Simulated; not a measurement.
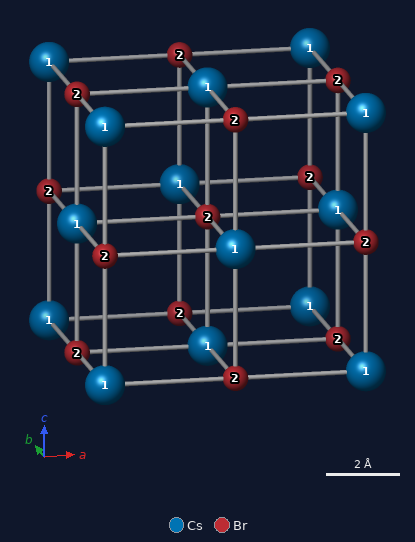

*The structure as given in the input (ball-and-stick view of the cell 4 times as large as that of the calculation, set on its symmetry axes, seen slightly off an axis; atoms are numbered from 1 in the order of the input). An atom can appear more than once, as a periodic image.*

## Run report: CsBr, single-point calculation

System: CsBr (Fm-3m, 2 atoms in the cell).
Method: DFT, PBEsol, plane waves, PAW.

The structure was built on a prototype by a generator. The geometry comes from this level: r2SCAN.

The input
```yaml
crystal:
  lattice:
    - [0.0, 3.6569616797, 3.6569616797]
    - [3.6569616797, 0.0, 3.6569616797]
    - [3.6569616797, 3.6569616797, 0.0]
  atoms:
    - { symbol: Cs, position: [0.0, 0.0, 0.0] }
    - { symbol: Br, position: [0.5, 0.5, 0.5] }
kpoints:
  mp_grid: { grid: [4, 4, 4] }
hamiltonian:
  xc: pbesol
scf:
  occupations: { method: fixed }
output:
  optics:
    e_range: [12, 0]
    de: 0.1
    sigma: 0.05
    scissors: 1.0
    scheme: gaussian
    bands: scf
```

Run as:
```bash
dft run input.yaml --threads 4 --pin off --max-ram 3686MiB --backend cpu --events-out ev --progress --plain --runs-dir out
```

Log
```
Error: invalid value for `output.optics.e_range`: [12, 0] eV must be finite with min < max
```

What the run reported

```tsv
quantity	value
outcome	refused by the program
space group (tolerance 0.01 Å)	Fm-3m (225)
hardware	4 threads of Arm Neoverse V2, 24 GiB of memory available, shared host
```

What went wrong

Some settings of this run were drawn to be unusual or wrong. The program refused the input: “invalid value for `output.optics.e_range`: [12, 0] eV must be finite with min < max”

Cost: the run behind this (2 atoms in its input) lasted 0.11 s of wall time on 4 threads of Arm Neoverse V2. The machine was shared, so the time is rough. The program was a development build.
